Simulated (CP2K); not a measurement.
# The C K edge of hydroxycyclopropane in the gas phase

Hydroxycyclopropane (C₃H₆O) as a free molecule: its C 1s excitations, computed by linear-response time-dependent DFT in CP2K (PBE with 45 % exact exchange, aug-cc-pVDZ basis) at a relaxed geometry; the core level is corrected by the GW2X method. Each line is drawn as a Gaussian of 0.6 eV full width. Dashed lines mark the ionisation thresholds.

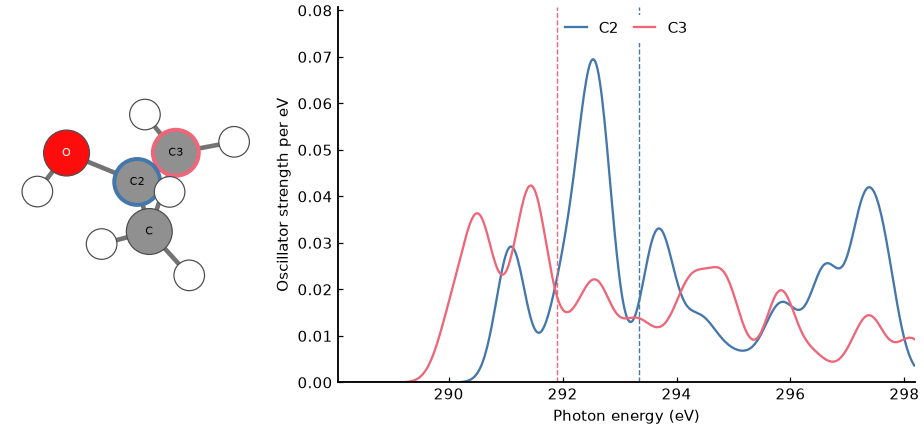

The first maxima lie at 290.5 eV for C3 (bonded to two C and two H) and 291.1 eV for C2 (bonded to two C, O and H). The level of C2 is the deepest: its ionisation energy, 293.3 eV, exceeds that of C3 by 1.4 eV. C3 stands for two atoms with the same bonds; the curves are for one atom. Against measured spectra such C 1s lines come out up to 2.5 eV too high, by how much varies from molecule to molecule. Vibrations aren't included. Lines above the threshold stand for a continuum and depend on the basis set.

Measured cost: 19 s on 2 threads of Arm Neoverse V1, shared host (CP2K, core-level spectrum, PBEh(45%), all-electron, C3H6O, 10 atoms, basis aug-cc-pVDZ).
